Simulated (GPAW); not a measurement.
# Ru chain with two Pd atoms in line: current against bias, fitted and tested on a withheld row

System: Ru chain with two Pd atoms in line, 16 Ru and 2 Pd in the cell. Cell as run: a = 9.000, b = 9.000, c = 41.000 Å, angles 90.0, 90.0, 90.0°, 18 atoms. From the study “A Ru chain with two Pd atoms in line: relaxation, then transmission at several levels”.

Method: GPAW LCAO, PAW setups; relaxation of the junction within the symmetry of its start, lead ends held; GPAW LCAO, PAW setups; Landauer transmission from Green's functions with principal layers (ASE), zero bias (GPAW 26.7.0). Settings shared by all rows: DZP basis, PBE, grid spacing 0.2 Å, smearing width 0.1 eV, energies (-2, 2, 0.025) eV, broadening 0.0001 eV, 1×1×2 SCF mesh, 10 k-points along the leads, period 11.25 Å, temperature 300 K. The leads kept an estimated spacing and the cell its length, so the junction may be under some tension or compression. The geometry comes from the orbital basis, which tends to overbind, and kept the symmetry of the start, so a structure of lower symmetry may lie lower. The run had no spin polarisation, so a magnetic state, which chains and small molecules with open shells often have, wasn't tested. The currents use the zero-bias T(E) throughout, which holds only while the bias is small against the distance to the nearest feature.

Current through one cell, from the zero-bias transmission. not self-consistent under bias; the bias window is split evenly.

Computed values, one withheld:

```tsv
bias (V)	current (μA)
0.1	11.0
0.2	21.9
0.5	54.3
1	?
1.5	151.3
2	218.4
```

Q: Choose a law, fit it, and give the withheld current (bias = 1 V).

**Law.** With a transmission fixed at zero bias and a window split evenly, the current is odd in the bias: the first term is the conductance and the next ones follow the change of the transmission across the window. In symbols, I = c1 V + c3 V³ + c5 V⁵, with current in μA.

**Fit.** Least squares on 5 rows gives c1 = 110.653, c3 = -9.4707 and c5 = 2.2768.

```tsv
bias (V)	computed	fit	computed − fit
0.1	11.0	11.06	-0.06
0.2	21.9	22.06	-0.16
0.5	54.3	54.21	0.09
1.5	151.3	151.31	-0.01
2	218.4	218.40	0.00
```

In this fit the linear term is a conductance of 1.43 G₀ (G₀ = 77.48 μS).

**Prediction.** At bias = 1 V the law predicts 103.46 μA. The computed value is 104.4 μA, 0.94 above the prediction (0.9 % of it). The row lies between fitted rows, so this is an interpolation. The miss is 11 times the rms residual of the fit, 0.08.

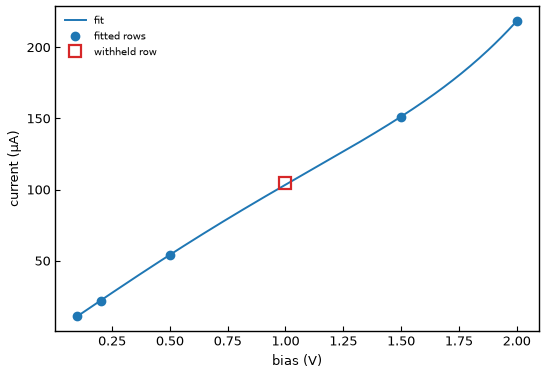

The rows, the fitted law and the withheld row.

Cost of the run (GPAW, transmission, PBE, LCAO, PdRu8, 18 atoms, k-mesh 1×1×2, basis dzp, transverse mesh 1×1): 5.4 min of wall time on 1 thread of Arm Neoverse V2, shared host.

[Logs are printed without paths, hosts, clocks, repeated set-up lines and the standing remarks that a program may print on its own settings, such as how far it seeks lower states.]

[Hosts, paths, dates, database ids (printed as entryN), source tags and the programs' standing remarks are cut or masked in the printed files.]
